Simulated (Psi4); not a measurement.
**Interaction calculation of SiH4OF (charge −1) (part 1 of 2)**

SiH4OF, charge −1, SMILES [SiH3-].OF, computed with PBE/def2-TZVPPD, RKS, dispersion D2 (Psi4 1.11).

Some settings of this run were made unusual or wrong on purpose.

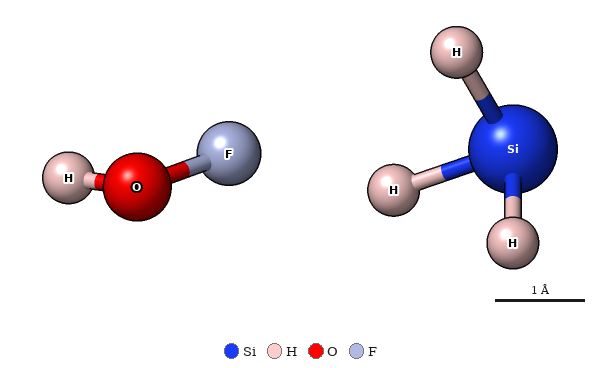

*The input geometry (ball-and-stick view, seen at a tilt).*

Bond lengths as drawn: F–O 1.39 Å, H–O 0.97 Å and H–Si 1.55 Å.

Input file (job.dat):
```
memory 1600 MB

molecule {
  -1 1
  Si     0.539700    -0.050720    -0.300900
  H      0.426600     0.622270     1.085900
  H     -0.298500    -1.283720     0.106800
  H     -0.667800     0.712180    -0.891800
  --
  0 1
  O     -3.661200    -0.750730     1.279710
  F     -2.544060    -0.898600     0.473050
  H     -4.164070    -1.559100     1.088260
  symmetry c1
  no_reorient
  no_com
}

set {
  reference            rks
  dft_radial_points    12
  dft_spherical_points 6
  maxiter              60
}

result = energy('pbe-d2/def2-TZVPPD', bsse_type='cp')
print_variables()
```

Hardware: 1 thread of AMD EPYC (Zen 3), 24 GiB of memory available, shared host.

Launched with:
```bash
psi4 job.dat job.out -n 1
```

Output:
```
Psi4 1.11 release

  //>>>>>>>>>>>>>>>>>>>>>>>>>>>>>>>>>>>//
  //   ManyBody Setup: N-Body Levels 2 //
  //<<<<<<<<<<<<<<<<<<<<<<<<<<<<<<<<<<<//

    Model chemistry "(auto)" (§A):          3
        Number of 1-body computations:      2 (nocp: 0, cp: 2, vmfc_compute: 0)
        Number of 2-body computations:      1 (nocp: 0, cp: 1, vmfc_compute: 0)

    -----------------------------------------------------------------------
                               Psi4 1.11 release

    h
    h
    h

    -----------------------------------------------------------------------

    Memory:     1.5 GiB
    Threads:    1
                ecpint, einsums, f̶o̶r̶t̶e̶, gauxc, gcp, g̶d̶m̶a̶, geometric, g̶p̶u̶_̶d̶f̶c̶c̶,
                i̶n̶t̶e̶g̶r̶a̶t̶o̶r̶x̶x̶, i̶p̶i̶, libefp, m̶d̶i̶, m̶p̶2̶d̶, m̶r̶c̶c̶, ooo,
                o̶p̶e̶n̶f̶e̶r̶m̶i̶o̶n̶p̶s̶i̶4̶, pcmsolver, p̶s̶i̶4̶f̶o̶c̶k̶c̶i̶, p̶s̶i̶x̶a̶s̶,
                p̶y̶e̶i̶n̶s̶u̶m̶s̶, r̶e̶s̶p̶, s̶i̶m̶i̶n̶t̶, s̶n̶s̶m̶p̶2̶,
                v̶2̶r̶d̶m̶_̶c̶a̶s̶s̶c̶f̶

   => Loading Basis Set <=

    Name: DEF2-TZVPPD
    Role: ORBITAL
    Keyword: BASIS

   => PBE-D2: Empirical Dispersion <=

        s6 =       0.750000
    alpha6 =      20.000000
       sr6 =       1.100000

         ---------------------------------------------------------
                                   SCF
                              RKS Reference
                        1 Threads,   1525 MiB Core
         ---------------------------------------------------------

  ==> Geometry <==

    Molecular point group: c1
    Full point group: C1

    Geometry (in Bohr), charge = 0, multiplicity = 1:

       Center              X                  Y                   Z               Mass
    ------------   -----------------  -----------------  -----------------  -----------------
      Gh(SI)          1.019885189910    -0.095846909083    -0.568618591150    27.976926534650
      Gh(H)           0.806157165120     1.175919876089     2.052053599635     1.007825032230
      Gh(H)          -0.564083248449    -2.425879221773     0.201822750199     1.007825032230
      Gh(H)          -1.261959106581     1.345825152029    -1.685257758683     1.007825032230
         O           -6.918665290526    -1.418674094165     2.418301420010    15.994914619570
         F           -4.807576646732    -1.698107896336     0.893934943648    18.998403162730
         H           -7.868951867235    -2.946272002201     2.056513353291     1.007825032230

  Running in c1 symmetry.

  Rotational constants: A =      1.61661  B =      0.03999  C =      0.03951 [cm^-1]
  Rotational constants: A =  48464.82231  B =   1198.83701  C =   1184.49192 [MHz]
  Nuclear repulsion =   34.420418258458525

  Charge       = 0
  Multiplicity = 1
  Electrons    = 18
  Nalpha       = 9
  Nbeta        = 9

  ==> Algorithm <==

  SCF Algorithm Type is DF.
  DIIS enabled.
  MOM disabled.
  Fractional occupation disabled.
  Guess Type is SAD.
  Energy threshold   = 1.00e-06
  Density threshold  = 1.00e-06
  Integral threshold = 1.00e-12

  ==> Primary Basis <==

  Basis Set: DEF2-TZVPPD
    Blend: DEF2-TZVPPD
    Number of shells: 72
    Number of basis functions: 196
    Number of Cartesian functions: 219
    Spherical Harmonics?: true
    Max angular momentum: 3

  ==> DFT Potential <==

   => LibXC <=

    Version 7.1.2

   => Composite Functional: PBE-D2 <=

    PBE GGA Exchange-Correlation Functional

    Deriv               =              1
    GGA                 =           TRUE
    Meta                =          FALSE

    Exchange Hybrid     =          FALSE
    MP2 Hybrid          =          FALSE

   => Exchange Functionals <=

    1.0000     XC_GGA_X_PBE

   => Correlation Functionals <=

    1.0000     XC_GGA_C_PBE

   => LibXC Density Thresholds  <==

    XC_GGA_C_PBE:  1.00E-12
    XC_GGA_X_PBE:  1.00E-15

   => Molecular Quadrature <=

    Radial Scheme          =       TREUTLER
    Pruning Scheme         =           NONE
    Nuclear Scheme         =       TREUTLER

    Blocking Scheme        =         OCTREE
    BS radius alpha        =              1
    Pruning alpha          =              1
    Radial Points          =             12
    Spherical Points       =              6
    Total Points           =            497
    Total Blocks           =              8
    Max Points             =             85
    Max Functions          =            185
    Weights Tolerance      =       1.00E-15

   => Loading Basis Set <=

    Name: (DEF2-TZVPPD AUX)
    Role: JKFIT
    Keyword: DF_BASIS_SCF

  ==> Integral Setup <==

  DFHelper Memory: AOs need 0.103 GiB; user supplied 1.115 GiB.
  SCF_SUBTYPE=INCORE selected. In-core MEM_DF algorithm will be used.
  Using in-core AOs.

  ==> MemDFJK: Density-Fitted J/K Matrices <==

    J tasked:                   Yes
    K tasked:                    No
    wK tasked:                   No
    Memory [MiB]:              1141
    Algorithm:                 Core
    Schwarz Cutoff:           1E-12
    Mask sparsity (%):       7.6062
    Fitting Condition:        1E-10

   => Auxiliary Basis Set <=

  Basis Set: (DEF2-TZVPPD AUX)
    Blend: DEF2-UNIVERSAL-JKFIT
    Number of shells: 112
    Number of basis functions: 354
    Number of Cartesian functions: 421
    Spherical Harmonics?: true
    Max angular momentum: 4

  Cached 100.0% of DFT collocation blocks in 0.002 [GiB].

  Minimum eigenvalue in the overlap matrix is 2.8363819873E-04.
  Reciprocal condition number of the overlap matrix is 3.7599296870E-05.
    Using symmetric orthogonalization.

  ==> Pre-Iterations <==

  SCF Guess: Superposition of Atomic Densities via on-the-fly atomic UHF (no occupation information).

   -------------------------
    Irrep   Nso     Nmo
   -------------------------
     A        196     196
   -------------------------
    Total     196     196
   -------------------------

  ==> Iterations <==

                           Total Energy        Delta E     RMS |[F,P]|

   @DF-RKS iter SAD:  -175.18908044192406   -1.75189e+02   0.00000e+00
   @DF-RKS iter   1:  -177.70472134717613   -2.51564e+00   4.26528e-03 ADIIS/DIIS
   @DF-RKS iter   2:  -177.70439431195402    3.27035e-04   3.51797e-03 ADIIS/DIIS
   @DF-RKS iter   3:  -177.79392385693674   -8.95295e-02   2.51468e-03 ADIIS/DIIS
   @DF-RKS iter   4:  -177.86464382884532   -7.07200e-02   6.83898e-04 ADIIS/DIIS
   @DF-RKS iter   5:  -177.86916550152478   -4.52167e-03   9.41055e-05 DIIS
   @DF-RKS iter   6:  -177.86925911549395   -9.36140e-05   1.43049e-05 DIIS
   @DF-RKS iter   7:  -177.86926170226462   -2.58677e-06   4.23579e-06 DIIS
   @DF-RKS iter   8:  -177.86926189435249   -1.92088e-07   7.98808e-07 DIIS
  Energy and wave function converged.

  ==> Post-Iterations <==

   Electrons on quadrature grid:
      Ntotal   =   25.1151047056 ; deviation = 7.115e+00

   WARNING: large deviation in the electron count on grid detected. Check grid size!    Orbital Energies [Eh]
    ---------------------

    Doubly Occupied:

       1A    -24.233498     2A    -18.775908     3A     -1.227306
       4A     -0.967879     5A     -0.827519     6A     -0.667496
       7A     -0.651067     8A     -0.597018     9A     -0.558289

    Virtual:

      10A     -0.270666    11A     -0.076567    12A     -0.032823
      13A     -0.009208    14A      0.027787    15A      0.044388
      16A      0.063174    17A      0.102863    18A      0.105831
      19A      0.110950    20A      0.127214    21A      0.141658
      22A      0.153239    23A      0.162197    24A      0.165689
      25A      0.168114    26A      0.177364    27A      0.187262
      28A      0.192769    29A      0.207570    30A      0.217389
      31A      0.238768    32A      0.250997    33A      0.294969
      34A      0.310779    35A      0.327085    36A      0.331979
      37A      0.346983    38A      0.354663    39A      0.358242
      40A      0.379959    41A      0.383452    42A      0.398936
      43A      0.404816    44A      0.430878    45A      0.432294
      46A      0.455727    47A      0.465686    48A      0.492642
      49A      0.494007    50A      0.543566    51A      0.572644
      52A      0.588144    53A      0.596298    54A      0.640917
      55A      0.659254    56A      0.660407    57A      0.694824
      58A      0.711874    59A      0.716980    60A      0.733951
      61A      0.737005    62A      0.781992    63A      0.809793
      64A      0.823005    65A      0.849199    66A      0.859942
      67A      0.868260    68A      0.875693    69A      0.916110
      70A      0.935258    71A      0.963850    72A      1.016180
      73A      1.047099    74A      1.093280    75A      1.107387
      76A      1.122544    77A      1.140870    78A      1.209428
      79A      1.255834    80A      1.277244    81A      1.300796
      82A      1.322159    83A      1.375304    84A      1.384424
      85A      1.404209    86A      1.452153    87A      1.532899
      88A      1.550175    89A      1.583569    90A      1.587162
      91A      1.750699    92A      1.758819    93A      1.780537
      94A      1.854660    95A      1.868826    96A      1.904023
      97A      1.934535    98A      1.976556    99A      2.114000
     100A      2.139864   101A      2.155749   102A      2.158828
     103A      2.171912   104A      2.196306   105A      2.213814
     106A      2.250198   107A      2.392229   108A      2.509697
     109A      2.587128   110A      2.666311   111A      2.677418
     112A      2.701030   113A      2.778962   114A      2.870736
     115A      2.931606   116A      2.992809   117A      3.159200
     118A      3.251093   119A      3.274477   120A      3.301946
     121A      3.489272   122A      3.644864   123A      3.668163
     124A      3.686541   125A      3.727996   126A      3.737554
     127A      3.749640   128A      3.781997   129A      3.839559
     130A      3.849160   131A      3.951507   132A      3.966392
     133A      4.021778   134A      4.096841   135A      4.107269
     136A      4.154227   137A      4.229713   138A      4.256789
     139A      4.309901   140A      4.349893   141A      4.446101
     142A      4.525112   143A      4.532394   144A      4.589897
     145A      4.696731   146A      4.769515   147A      4.788405
     148A      4.789451   149A      4.808984   150A      4.879827
     151A      4.901672   152A      4.929755   153A      4.933910
     154A      4.941746   155A      4.984153   156A      5.022408
     157A      5.204442   158A      5.369109   159A      5.464672
     160A      5.508546   161A      5.520451   162A      5.659490
     163A      5.730648   164A      5.911739   165A      6.134523
     166A      6.311882   167A      6.435287   168A      6.543994
     169A      6.551786   170A      6.614461   171A      6.720608
     172A      6.930252   173A      7.206219   174A      7.228076
     175A      7.269657   176A      7.549723   177A      7.663714
     178A      7.770517   179A      7.972655   180A      8.086309
     181A      8.812501   182A      9.105432   183A      9.110645
     184A      9.125256   185A      9.432276   186A      9.620897
     187A      9.633519   188A      9.644006   189A      9.947624
     190A     20.219815   191A     28.707745   192A     28.774523
     193A     28.795667   194A     43.341021   195A     57.054940
     196A    107.337613

    Final Occupation by Irrep:
              A
    DOCC [     9 ]
    NA   [     9 ]
    NB   [     9 ]

  @DF-RKS Final Energy:  -177.86926189435249

   => Energetics <=

    Nuclear Repulsion Energy =             34.4204182584585254
    One-Electron Energy =                -309.7506716788889207
    Two-Electron Energy =                 122.6312422706909899
    DFT Exchange-Correlation Energy =     -25.1701972733577861
    Empirical Dispersion Energy =          -0.0000534712553197
    VV10 Nonlocal Energy =                  0.0000000000000000
    Total Energy =                       -177.8692618943524906

Computation Completed

Properties will be evaluated at   0.000000,   0.000000,   0.000000 [a0]

Properties computed using the SCF density matrix

 Multipole Moments:

 ------------------------------------------------------------------------------------
     Multipole            Electronic (a.u.)      Nuclear  (a.u.)        Total (a.u.)
 ------------------------------------------------------------------------------------

 L = 1.  Multiply by 2.5417464519 to convert [e a0] to [Debye]
 Dipole X            :        105.7942811         -106.4864640           -0.6921829
 Dipole Y            :         28.6442052          -29.5786358           -0.9344306
 Dipole Z            :        -29.6911498           29.4483392           -0.2428106
 Magnitude           :                                                    1.1879540

 ------------------------------------------------------------------------------------

	total time  =          1 seconds =       0.02 minutes

    Psi4 run time: 0:00:01.71

    -----------------------------------------------------------------------
                               Psi4 1.11 release

    h
    h
    h

    -----------------------------------------------------------------------

    Memory:     1.5 GiB
    Threads:    1
                ecpint, einsums, f̶o̶r̶t̶e̶, gauxc, gcp, g̶d̶m̶a̶, geometric, g̶p̶u̶_̶d̶f̶c̶c̶,
                i̶n̶t̶e̶g̶r̶a̶t̶o̶r̶x̶x̶, i̶p̶i̶, libefp, m̶d̶i̶, m̶p̶2̶d̶, m̶r̶c̶c̶, ooo,
                o̶p̶e̶n̶f̶e̶r̶m̶i̶o̶n̶p̶s̶i̶4̶, pcmsolver, p̶s̶i̶4̶f̶o̶c̶k̶c̶i̶, p̶s̶i̶x̶a̶s̶,
                p̶y̶e̶i̶n̶s̶u̶m̶s̶, r̶e̶s̶p̶, s̶i̶m̶i̶n̶t̶, s̶n̶s̶m̶p̶2̶,
                v̶2̶r̶d̶m̶_̶c̶a̶s̶s̶c̶f̶

  ==> Geometry <==

    Molecular point group: c1
    Full point group: C1

    Geometry (in Bohr), charge = -1, multiplicity = 1:
```

Timing: the Psi4 run behind this (7 atoms in its input) took 8.7 s of wall time on one thread of AMD EPYC 7B13 (Zen 3). The machine was shared, so the time is rough.
